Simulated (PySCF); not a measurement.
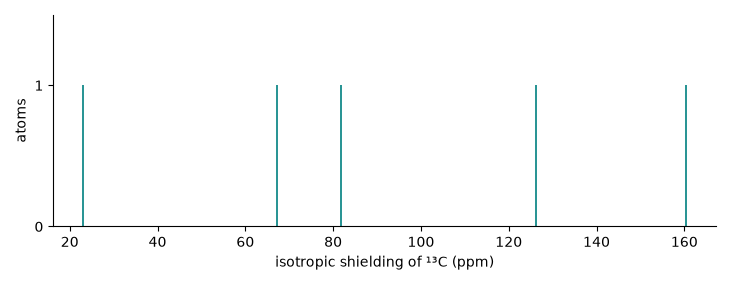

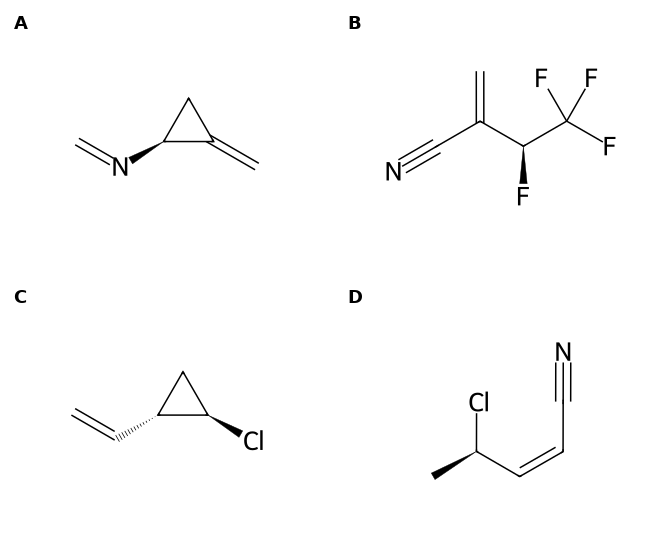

The sticks are computed shieldings of one of the molecules, for one fixed geometry (GFN2-xTB) with near-equal lines merged to their mean. Low shielding means a high chemical shift. Method: GIAO PBE0/pcSseg-1 NMR shielding, non-relativistic, gas phase (PySCF 2.14.0).

> Which molecule gives this pattern?

D, `C[C@@H](Cl)/C=C\C#N`. Its 5 C atoms give lines at 23.1, 67.2, 81.7, 126.2, 160.3 ppm.

Cost: 4 timed runs behind this (PBE0/pcSseg-1 NMR shielding; inputs of 13 atoms) took 9.5 to 27 s of wall time each, on one thread of Arm Neoverse N1 or Arm Neoverse V2. The hosts were shared with other jobs, which can slow a run.
